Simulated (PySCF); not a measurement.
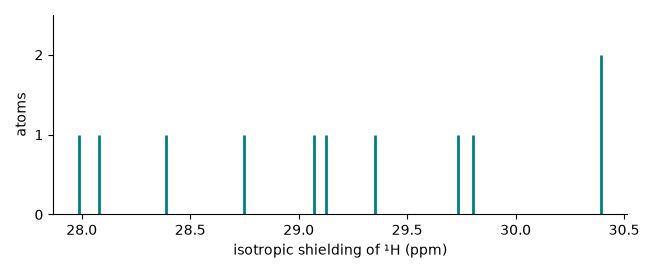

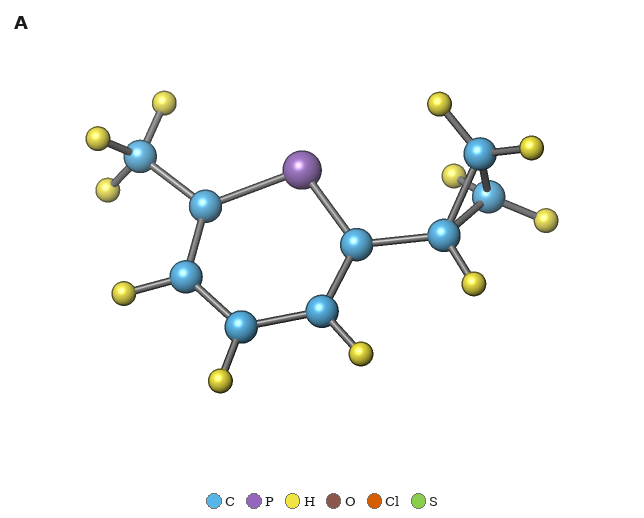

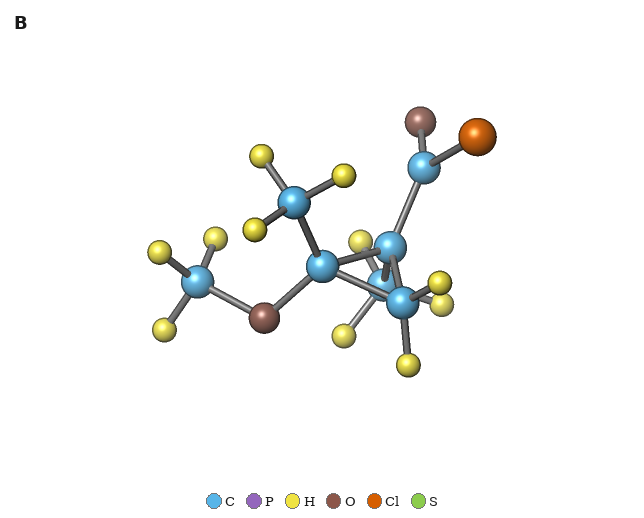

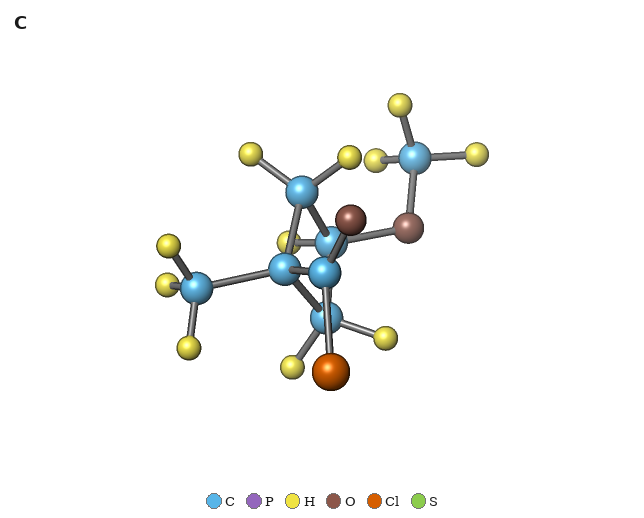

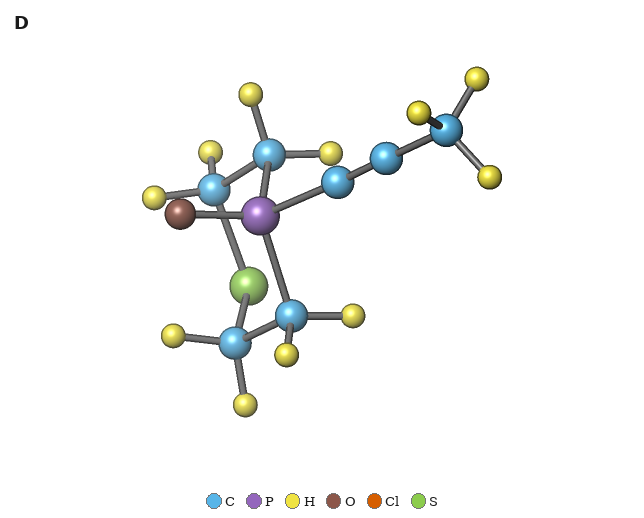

The sticks are computed shieldings of one of the molecules, for one fixed geometry (GFN2-xTB) with near-equal lines merged to their mean. Low shielding means a high chemical shift. Method: GIAO PBE0/pcSseg-1 NMR shielding, non-relativistic, gas phase (PySCF 2.14.0).

Match the spectrum to a structure.

Answer. C, `CO[C@H]1C[C@@](C)(C(=O)Cl)C1`. Its 11 H atoms give lines at 27.99, 28.08, 28.39, 28.75, 29.07, 29.12, 29.35, 29.73, 29.81, 30.39 (2 atoms) ppm.

The geometry is semi-empirical. Around P such bond lengths and angles can be off by a tenth of an ångström or more and by several degrees, and values that hang on the shape move with them.

Run times: 4 timed runs behind this (PBE0/pcSseg-1 NMR shielding; inputs of 21 atoms) took 2 to 3.4 min of wall time each, on one thread (processor not recorded).
